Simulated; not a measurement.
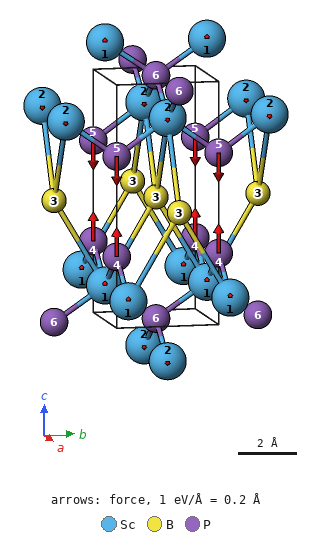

Starting geometry of solid Sc₂BP₃ (a generated structure, set up in P-4m2) (coarse preliminary run) with the computed forces as red arrows. A ball-and-stick model of the cell of the calculation, seen slightly off an axis.

All numbers below come from DFT PBE, scalar-relativistic, plane waves, PAW.

Input file:
```yaml
crystal:
  lattice:
    - [3.63716683, 0.0, 0.0]
    - [0.0, 3.63716683, 0.0]
    - [0.0, 0.0, 8.5605944]
  atoms:
    - { symbol: Sc, position: [0.5, 0.0, 0.14330605] }
    - { symbol: Sc, position: [0.0, 0.5, 0.85669395] }
    - { symbol: B, position: [0.5, 0.5, 0.5] }
    - { symbol: P, position: [0.0, 0.0, 0.29333845] }
    - { symbol: P, position: [0.0, 0.0, 0.70666155] }
    - { symbol: P, position: [0.5, 0.5, 0.0] }
basis:
  ecutwfc: 420
kpoints:
  mp_grid: { grid: [6, 6, 2] }
hamiltonian:
  xc: pbe
scf:
  occupations: { method: gaussian, width: 0.1 }
  lower_state_search: "off"
output:
  forces: true
  stress: true
  eigenvalues: true
relax:
  adjacent_minimum: "off"
  f_tol: 0.04
  max_steps: 70
  cell: { stress_tol: 0.4 }
```

Launched with:
```bash
dft run input.yaml --threads 1 --pin off --max-ram 2560MiB --backend cpu --events-out ev --progress --plain --runs-dir out
```

### Is this structure relaxed? If not, where do the atoms go?

It isn't relaxed: the largest force vector, on P atoms, is 5.32 eV/Å. The atoms end up moving mostly along the starting forces (cosine between the two patterns 0.94). Over 8 accepted moves (9 points after the start) the energy falls by 1166 meV per atom. The largest force component goes from 5.3 to 0.015 eV/Å. The pressure goes from 30.04 to −0.05 GPa. At 1 point the geometry stayed and the basis and grid were re-selected for the new cell (energy shift of 0.9 meV per atom at most each time). The largest moves relative to the cell, 0.73 Å, are those of P4 and P5. P5 goes along −c. Largest moves by element: P 0.73 Å, Sc 0.41 Å. B stays in place. Cell: a = b 3.637 → 3.875 Å (+6.5 %), c 8.561 → 8.572 Å (+0.1 %). Volume +13.7 %. Near-neighbour distances that change, for instance: P4–P5 3.538 → 2.076 Å, Sc1–P6 2.194 → 2.539 Å, Sc1–P4 2.226 → 2.518 Å, Sc1–B3 3.554 → 3.279 Å. New near contacts form: P4–P5 (3.54 → 2.08 Å). Among the angles between lasting bonds that change: P6–Sc1–P6 112.0° → 99.5°, Sc1–P6–Sc1 112.0° → 99.5°, P4–Sc1–P4 109.5° → 100.6°. The space group stays P-4m2 (No. 115). Cost: 30 s on 1 thread of Intel(R) Xeon(R) 6975P-C (Granite Rapids), with other jobs on the host, peak memory 0.44 GiB.
